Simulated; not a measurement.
WS

```
W S
1.0
     3.12362    0.00000    0.00000
     0.00000    3.12362    0.00000
     0.00000    0.00000    3.12362
W S
1 1
Direct
  0.00000 0.00000 0.00000
  0.50000 0.50000 0.50000
```

Space group Pm-3m; started from the CsCl (B2) prototype, which need not be the ambient phase; computed pressure about 39 GPa in this cell; Hubbard U of 6.2 eV on W d only; spin-polarised.

Level of theory: DFT r2SCAN+U, scalar-relativistic, plane waves, PAW.

In a PAW calculation such maps are meaningful between the atoms, not at the nuclei.

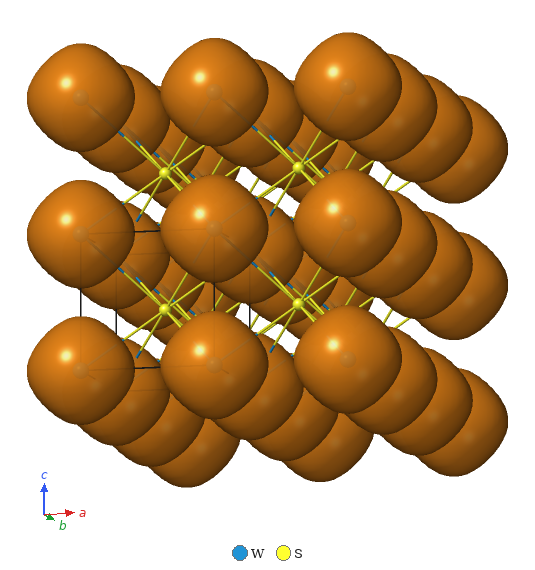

Figure 1. Isosurface of the magnetisation density (up minus down) at +0.2 e/Å³ (orange), seen at an oblique angle. Sticks mark near contacts.

Question: Which atoms carry the moments, and with what signs?

Answer: The largest spin moments sit on W: +3.0 μB in one cell of 2 atoms, with smaller moments on other sites: S (up to −0.15 μB): parallel main moments, as they must be, since the calculation's own cell holds one magnetic site. The cell of the calculation (2 atoms) carries 3.9 μB of net spin moment.

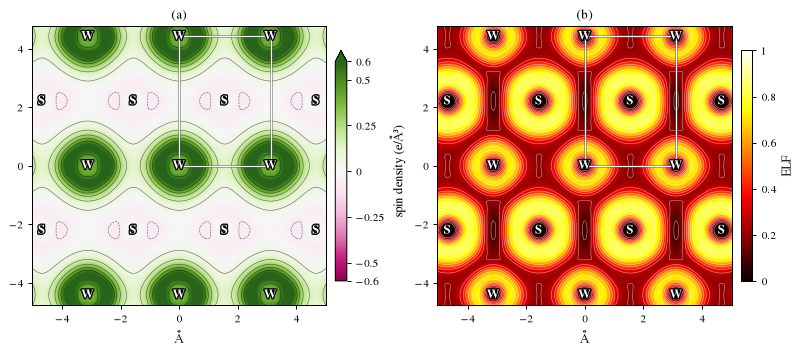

Figure 2. (a) spin density (up minus down); (b) ELF on the (011̄) plane of the conventional cell.

Question: What do the fields say about this system?

Answer:
- Atoms in the plane: W and S.
- W–S (2.71 Å): the ELF peaks at about 0.85 in the valence shell of S, 0.8 Å from its nucleus, and is about 0.35 at the midpoint.
- The features right at W lie inside the PAW spheres, where the map follows smoothed inner orbitals and isn't to be read closely.

Question: Does the calculation make it a metal, or give it a gap?

Answer: It has no gap at the Fermi level in this calculation; for some compounds with open d or f shells that is a failure of the functional, or of the magnetic order tried, and not a property.

Timing: the r2SCAN+U single point behind this (2 atoms in its input) needed 5.6 min of wall time on one thread of Intel Xeon Platinum 8259CL (Skylake/Cascade Lake), with a peak memory of 1.5 GiB. The command was `dft run input.yaml --threads 1 --pin off --max-ram 2560MiB --backend cpu --events-out ev --progress --plain --runs-dir out`. The host was shared, and the program was a development build.
